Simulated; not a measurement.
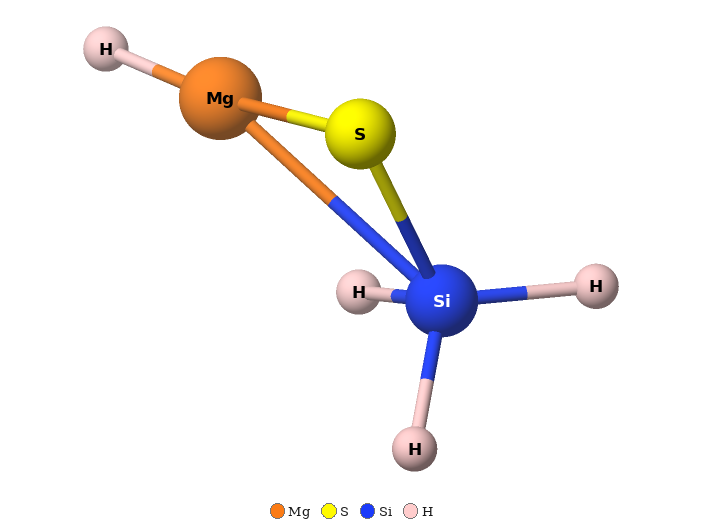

The geometry was computed by an optimisation with PBE0-D4/def2-TZVP. No frequency run is at hand to confirm it as a minimum. Method: RKS B3LYP-D4/def2-TZVPP.

> Give the dispersion correction at this level.

−25.3 kJ/mol.

Run time: the B3LYP-D4/def2-TZVPP run behind this (7 atoms in its input) needed 1.4 s on 2 threads of Intel Xeon 6975P-C. The host was shared with other jobs. The program was a development build.
